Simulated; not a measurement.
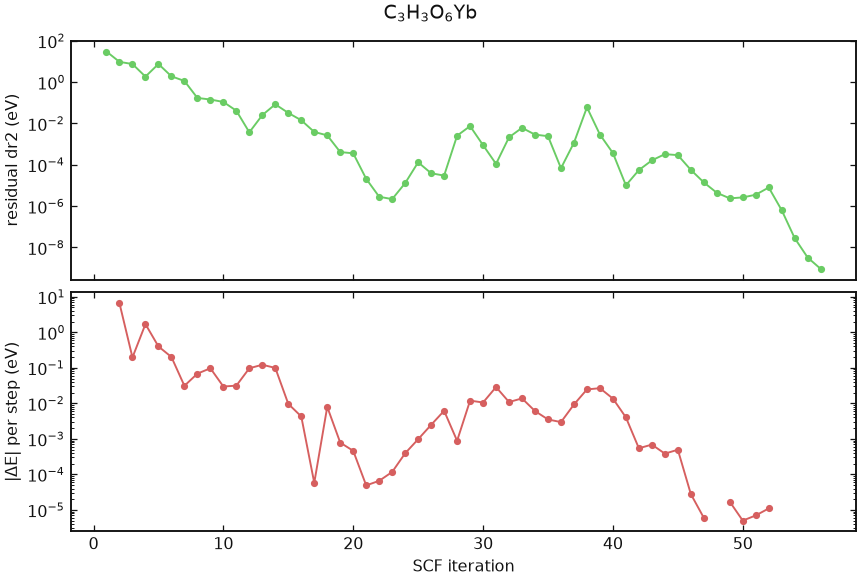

The plot shows the SCF iterations of a calculation: density residual dr2, step-to-step change of the Harris–Foulkes energy. Energy differences below 3 × 10⁻⁶ eV aren't drawn.

Program: an electronic-structure code.

```
crystal:
  lattice:
    - [14.62, 0.0, 0.0]
    - [0.0, 15.49, 0.0]
    - [0.0, 0.0, 11.17]
  atoms:
    - { symbol: Yb, position: [0.43598222, 0.50006198, 0.49992301], spin: 1.0, spin_axis: [0.0, 0.0, 1.0] }
    - { symbol: O, position: [0.57295828, 0.51597159, 0.5969812] }
    - { symbol: O, position: [0.57295828, 0.484153, 0.40286482] }
    - { symbol: C, position: [0.61580027, 0.50006198, 0.49992301] }
    - { symbol: H, position: [0.69235157, 0.50006262, 0.49992301] }
    - { symbol: O, position: [0.35289672, 0.60406972, 0.5969812] }
    - { symbol: O, position: [0.38209166, 0.61997934, 0.40286482] }
    - { symbol: C, position: [0.34607319, 0.64704325, 0.49992301] }
    - { symbol: H, position: [0.30779754, 0.70961459, 0.49992301] }
    - { symbol: O, position: [0.38209166, 0.38014526, 0.5969812] }
    - { symbol: O, position: [0.35289672, 0.39605487, 0.40286482] }
    - { symbol: C, position: [0.34607319, 0.35308134, 0.49992301] }
    - { symbol: H, position: [0.30779754, 0.29051001, 0.49992301] }
basis:
  ecutwfc: 420
  ecutrho_ratio: 4
kpoints:
  mp_grid: { grid: [1, 1, 1] }
hamiltonian:
  xc: pbe
  hubbard: { sites: [{ species: Yb, l: f, u_eff: 5.0 }] }
scf:
  occupations: { method: gaussian, width: 0.01 }
output:
  forces: true
  eigenvalues: true
  populations: true
  hubbard: { sites: [{ species: Yb, l: f }] }
magnetization:
  noncollinear: true
  spin_orbit: true
```

Command:
```bash
dft run input.yaml --threads 4 --pin off --max-ram 8192MiB --backend cpu --events-out ev --progress --plain --runs-dir out
```

**How did this run end?**

It was still iterating, at step 56, when the time limit ended it. The residual is still falling at the last step (down to 9 × 10⁻¹⁰). The program keeps the magnetisation out of the quasi-Newton mixer until iteration 8 and then restarts the mixer with it.

The run behind this (13 atoms in its input) was stopped at its time limit after 9.3 min of wall time on 4 threads of Arm Neoverse V1, with a peak memory of 5.1 GiB. The host was shared, so the time is rough. The program was a development build.
